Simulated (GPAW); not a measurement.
# A Sb chain with a Sn atom on top of one atom: transmission at several levels, part 2 of 2

Wanted: the zero-bias transmission of a Sb chain with a Sn atom on top of one atom on a ladder of levels, with run times.

GPAW 26.7.0; GPAW LCAO, PAW setups; Landauer transmission from Green's functions with principal layers (ASE), zero bias.

So far, transmission at the Fermi level (one spin): step 2 (double-zeta polarised basis, PBE, GPAW) 2.73; step 3 (basis szp(dzp), PBE, GPAW) 2.71; step 4 (basis sz(dzp), PBE, GPAW) 2.65; step 5 (LDA) 2.73.

## (8) Functional BLYP

The functional moves levels against the Fermi level.

This step: GPAW LCAO, PAW setups; Landauer transmission from Green's functions with principal layers (ASE), zero bias (GPAW 26.7.0).

run.py

```python
import json
import numpy as np
from ase import Atoms
from ase.transport.calculators import TransportCalculator
from gpaw import GPAW, FermiDirac
from gpaw.lcao.tools import get_lcao_hamiltonian
from scipy.linalg import eigh

# The junction with lead layers at both ends, along the third cell vector
device = Atoms(
    ['Sb', 'Sb', 'Sb', 'Sb', 'Sb', 'Sn', 'Sb', 'Sb', 'Sb', 'Sb'],
    positions=[
        [4.50000, 4.50000, 1.37500],
        [4.50000, 4.50000, 4.12500],
        [4.50000, 4.50000, 6.87500],
        [4.50000, 4.50000, 9.62500],
        [4.50000, 4.50000, 12.37500],
        [7.14190, 4.50000, 12.37500],
        [4.50000, 4.50000, 15.12500],
        [4.50000, 4.50000, 17.87500],
        [4.50000, 4.50000, 20.62500],
        [4.50000, 4.50000, 23.37500]],
    cell=[[9.0, 0.0, 0.0], [0.0, 9.0, 0.0], [0.0, 0.0, 24.75]],
    pbc=True)

# One principal layer of the lead: the first 2 atoms of the device
lead = Atoms(
    ['Sb', 'Sb'],
    positions=[
        [4.50000, 4.50000, 1.37500],
        [4.50000, 4.50000, 4.12500]],
    cell=[[9.0, 0.0, 0.0], [0.0, 9.0, 0.0], [0.0, 0.0, 5.5]],
    pbc=True)

settings = dict(mode='lcao', basis='dzp', xc='BLYP', h=0.2,
                occupations=FermiDirac(0.1), maxiter=250,
                mixer=dict(beta=0.1, nmaxold=8, weight=100.0),
                convergence=dict(density=0.0001))
energies = np.arange(-3, 3 + 1e-9, 0.075)
eta = 0.0001
n1, n2 = 1, 1
# k and -k transmit alike, so half of the mesh across the current serves
mesh = [(i, j) for i in range(n1) for j in range(n2) if (i, j) <= (-i % n1, -j % n2)]
weights = np.array([1 if (i, j) == (-i % n1, -j % n2) else 2 for i, j in mesh]) / (n1 * n2)

# [... helper functions left out ...]
fermi_lead = ground_state(lead, (1, 1, 20), 'lead.txt')
fermi_device = ground_state(device, (1, 1, 3), 'device.txt')
# [... loop over the mesh left out, but for ...]
        # Shift the lead onto the potential of the device's first layer
        shift = ((H[:, 0, 0] - H0[:, 0, 0]) / S0[0, 0]).real.mean()
# [...]
kT = 8.617333e-5 * 77
bias = [0.1, 0.2, 0.5, 1.0, 1.5, 2.0]
# [... integrals and printing left out ...]
```

Command:

```
$ OMP_NUM_THREADS=1 OPENBLAS_NUM_THREADS=1 python run.py
```

Log:

```text
FileNotFoundError: Could not find required PAW dataset file "Sb.BLYP".
```

Wall time 0.83 s (1 thread of Arm Neoverse V1, shared host); peak memory 0.1 GiB.

The program refused the input before any cycle.

The program's message: “FileNotFoundError: Could not find required PAW dataset file "Sb.BLYP".”

## (9) Potential alignment off

Without the shift, lead and junction are matched by their Fermi levels alone.

Edit run.py of step 8 so:

```diff
@@ -34,3 +34,3 @@
 
-settings = dict(mode='lcao', basis='dzp', xc='BLYP', h=0.2,
+settings = dict(mode='lcao', basis='dzp', xc='PBE', h=0.2,
                 occupations=FermiDirac(0.1), maxiter=250,
@@ -49,4 +49,4 @@
 # [... loop over the mesh left out, but for ...]
-        # Shift the lead onto the potential of the device's first layer
-        shift = ((H[:, 0, 0] - H0[:, 0, 0]) / S0[0, 0]).real.mean()
+        # Lead and device are aligned by their Fermi levels alone
+        shift = 0.0
 # [...]
```

Log:

```text
basis functions: device 230, principal layer 46
Fermi level: lead -3.1685 eV, device -2.8365 eV; lead shifted by 0.0000 eV
largest coupling past the next layer 7.84e-05 eV, largest misfit of the first layer 0.055 eV
  E-E_F (eV)   T (one spin)  [channel counts left out]
    -3.000    9.9131e-01
    -2.925    9.9246e-01
    -2.850    9.9339e-01
    -2.775    9.9417e-01
    -2.700    9.9481e-01
    -2.625    9.9536e-01
    -2.550    9.9585e-01
    -2.475    9.9631e-01
    -2.400    9.9677e-01
    -2.325    9.9727e-01
    -2.250    9.9787e-01
    -2.175    9.9863e-01
    -2.100    9.9940e-01
    -2.025    9.9559e-01
    -1.950    8.6798e-04
    -1.875    9.5147e-01
[...]
2.475    9.9955e-01
     2.550    9.9956e-01
     2.625    9.9956e-01
     2.700    9.9955e-01
     2.775    9.9954e-01
     2.850    9.9952e-01
     2.925    9.9948e-01
     3.000    9.9943e-01
conductance at 77 K: 2.7402 G0 a cell; thermopower 0.193 uV/K
current from the zero-bias T(E) at 0.1 V: 21.223 uA
current from the zero-bias T(E) at 0.2 V: 42.417 uA
current from the zero-bias T(E) at 0.5 V: 105.5 uA
current from the zero-bias T(E) at 1.0 V: 207.06 uA
current from the zero-bias T(E) at 1.5 V: 301.85 uA
current from the zero-bias T(E) at 2.0 V: 396.8 uA
```

Run time: 31 s. Hardware: 1 thread; peak memory 0.85 GiB.

Numbers from this step:

```
conductance                                    : 2.740 G₀
largest coupling past the next principal layer : 7.84e-5 eV
largest misfit of the first principal layer    : 0.05489 eV
shift that aligns the lead                     : 0 eV
transmission at the Fermi level (one spin)     : 2.741
```

One spin. The transmission, zone mean by energy, zero at the Fermi level:

```csv
energy (eV),"transmission, zone mean"
-3.000,0.991
-2.475,0.996
-2.025,0.996
-1.500,2.42
-0.975,2.78
-0.825,2.79
-0.525,2.78
0.000,2.74
0.525,2.26
0.975,2.30
1.275,2.68
1.500,2.59
2.025,0.999
2.475,1.000
3.000,0.999
```

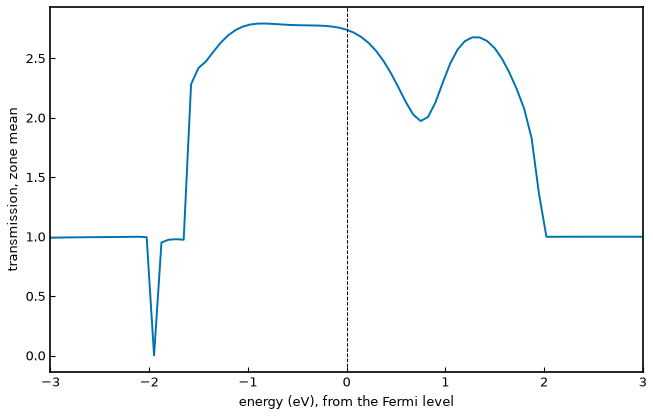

Transmission, zone mean against energy.

Not self-consistent under bias; the bias window is split evenly. The current through one cell, from the zero-bias transmission by bias:

```csv
bias (V),"current through one cell, from the zero-bias transmission (μA)"
0.100,21.2
0.200,42.4
0.500,106
1.000,207
1.500,302
2.000,397
```

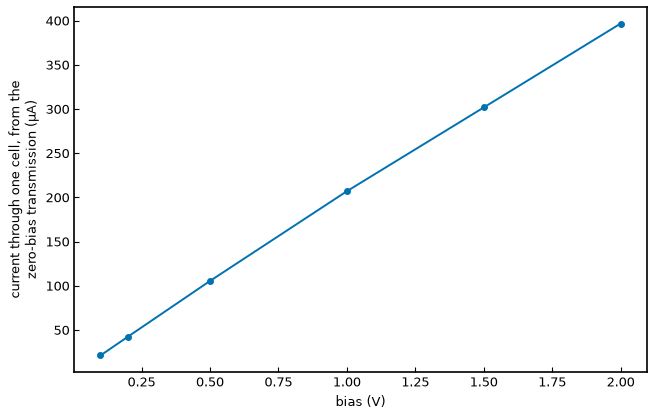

Current through one cell, from the zero-bias transmission against bias.

The transmission of the three most open eigenchannels by energy, zero at the Fermi level:

| energy (eV) | channel 1 | channel 2 | channel 3 |
| --- | --- | --- | --- |
| -3.000 | 0.991 | 6.8e-12 | 0 |
| -2.475 | 0.996 | 6.5e-12 | 0 |
| -2.025 | 0.996 | 5.5e-12 | 0 |
| -1.500 | 0.986 | 0.924 | 0.508 |
| -0.975 | 0.999 | 0.988 | 0.797 |
| -0.525 | 0.999 | 0.992 | 0.788 |
| 0.000 | 0.999 | 0.991 | 0.751 |
| 0.525 | 0.999 | 0.989 | 0.268 |
| 0.975 | 0.999 | 0.932 | 0.365 |
| 1.500 | 0.999 | 0.969 | 0.617 |
| 2.025 | 0.999 | 2.2e-8 | 9.4e-10 |
| 2.475 | 1.000 | 3.6e-12 | 0 |
| 3.000 | 0.999 | 3.2e-12 | 0 |

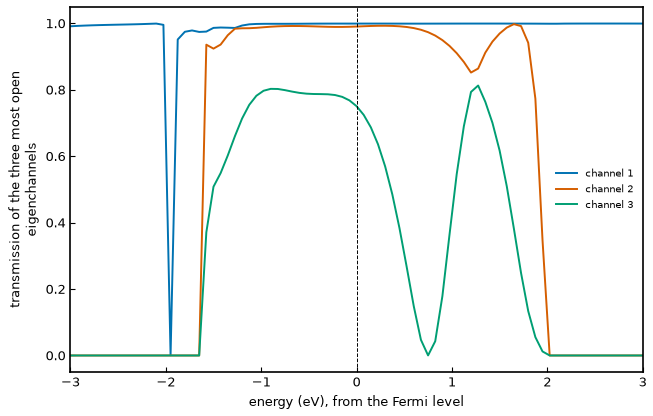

Transmission of the three most open eigenchannels, plotted against energy.

The conductance, 2.74 G₀, lies 0.4 % above that of the dzp run.

## (10) Results

```json
{
  "conductance": "2.73 G₀",
  "transmission at the Fermi level, mean of the spins": "2.73",
  "thermopower": "about 0 (under 1.5 μV/K)"
}
```

**Reading.** In the dzp basis the junction conducts 2.73 G₀ at 77 K, with T = 2.73 a spin at the Fermi level; the sz basis reaches that conductance within 10 %. At the Fermi level the three most open eigenchannels pass 1.00, 0.99 and 0.74. Measured against the first run (dzp), the nearest curve is that of dzp-LDA (r.m.s. 0.060) and the farthest that of sz (0.20). Over the compared runs wall time goes from 20 s (sz) to 31 s (dzp), on a shared host. The geometry was built from estimated bond lengths and not relaxed, so the numbers describe this model structure. The run had no spin polarisation, so a magnetic state, which chains and small molecules with open shells often have, wasn't tested. Spin-orbit coupling is left out, which matters for the heavy atoms here. An evenly spaced straight chain is an idealisation: free chains tend to dimerise, zigzag or, where a band edge lies near the Fermi level, turn magnetic. The currents use the zero-bias T(E) throughout, which holds only while the bias is small against the distance to the nearest feature. The energy step is wider than the thermal energy, so the conductance and thermopower rest on interpolation of T(E).

[Logs are printed without paths, hosts, clocks, repeated set-up lines and the standing remarks that a program may print on its own settings, such as how far it seeks lower states.]

[Hosts, paths, dates, database ids (printed as entryN), source tags and the programs' standing remarks are cut or masked in the printed files.]
